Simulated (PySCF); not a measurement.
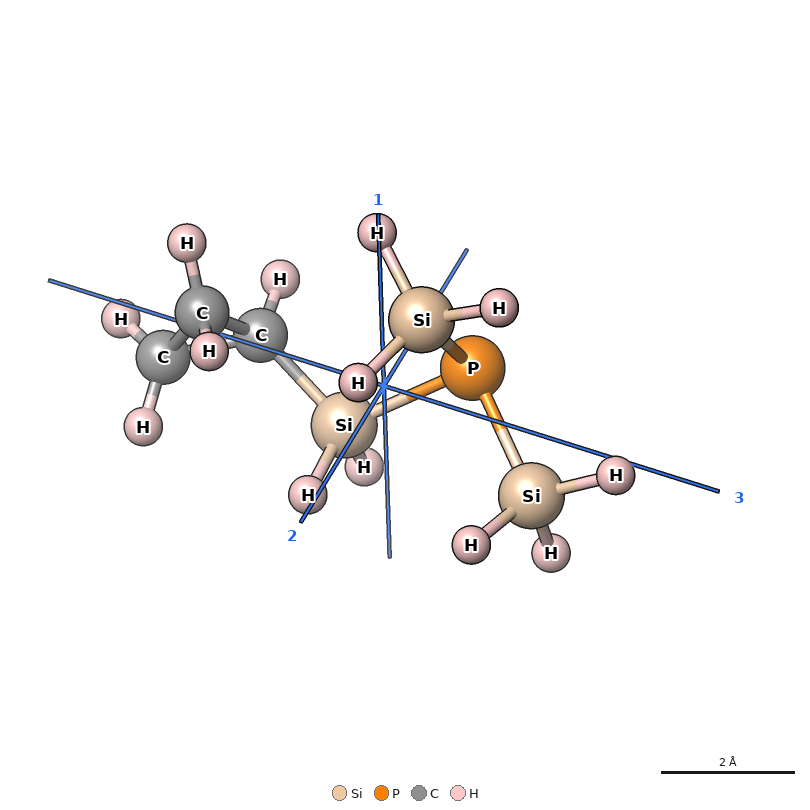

The three principal axes of inertia are drawn and numbered. Depth is shown by fading: the farther an atom, the more it takes the colour of the background. The computed structure is the end point of a PBE0-D3(BJ)/def2-SVP optimisation. No frequency run is at hand to confirm it as a minimum. Masses are those of the most abundant isotopes; constants are for the rigid equilibrium geometry.

Q: Which line is the a axis (least moment of inertia), which b and which c?

A: a is line 3, b is line 1, c is line 2; the moments are 263, 710, 866 u Å².

Q: What kind of rotor is it, and what are its rotational constants in GHz?

A: An asymmetric top (C1): A = 1.92, B = 0.712, C = 0.583 GHz. Ray's parameter κ is −0.81, nearer the prolate limit.

Time and hardware: the PBE0-D3(BJ)/def2-SVP geometry optimisation behind this (20 atoms in its input) took 1.8 min on one thread of Intel Xeon 6975P-C, with a peak memory of 0.79 GiB. The host was shared with other jobs.
